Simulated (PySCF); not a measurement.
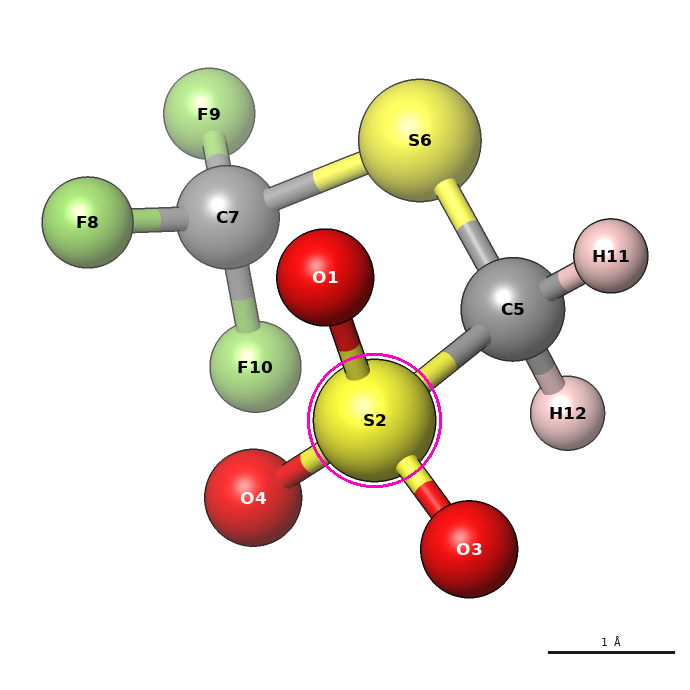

Orthographic view. Distant atoms are faded towards the background colour. The species has charge −1 and is a spin singlet. Geometry: a frame of a GFN2-xTB molecular-dynamics simulation, not a minimum.

**Name the neighbours of the circled atom.**

The circled atom is S2; it is bonded to O1, O3, O4, C5.

**Which two atoms are farthest apart in space?**

O3 and F9, 6.03 Å.

**Of S2 and O4, which is nearer the viewer?**

S2; the bond to O4 points away from the viewer, so it looks shorter than its 1.44 Å.

**Which atom is farthest from the viewer?**

F9, 2.4 Å behind the mean position.

The PBE0/pcSseg-1 NMR shielding run behind this (12 atoms in its input) took 81 s of wall time on one thread (processor not recorded).
